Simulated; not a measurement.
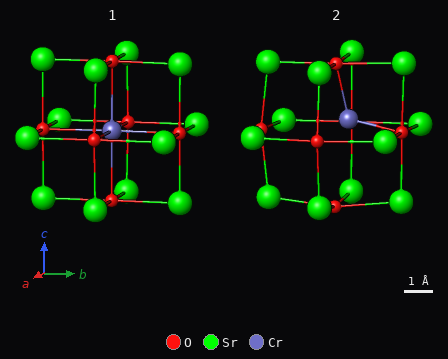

Two geometries of a defect cell of composition O₃₂Sr₃₁Cr (cell charge −1), drawn at one scale. One is the start of a relaxation, the other its converged end. A ball-and-stick model of the atoms within 4.2 Å of the atom that moves most (axes of the cell of the calculation (origin shifted)), seen slightly off an axis.

All numbers below come from DFT, PBEsol, PAW, plane waves. Settings: plane-wave cutoff 420 eV; k-point mesh 1 × 1 × 1; mesh shifted by (0.25, 0.25, 0.25); collinear spin; atoms relaxed in a fixed cell; force threshold 0.03 eV/Å; at most 80 steps.

Question: Which geometry has the lower energy?

Answer: Structure 2 is the relaxed one. The energy falls by 0.863 eV per cell of the calculation in 7 geometry steps. Largest force component: 0.79 eV/Å at the start, 0.012 eV/Å at the end. The atom that moves furthest is the Cr atom (0.67 Å along [−1 1 1]). By element the largest moves are Cr 0.67 Å, O 0.23 Å, Sr 0.12 Å. The cell doesn't change. Near-neighbour distances that change, for instance: Cr–O 2.576 → 3.243 Å, Cr–Sr 3.629 → 3.101 Å, Cr–Sr 3.596 → 3.103 Å, Cr–O 2.572 → 2.151 Å. Bond angles that change, for instance: O–Cr–O 90.4° → 108.1°. The run took 11 s on 1 × NVIDIA GB200 with 8 threads of Arm Neoverse-V2, peak memory 2 GiB.

Limits of the set-up: the cell is charged, on a uniform background, and energies carry no finite-size correction.
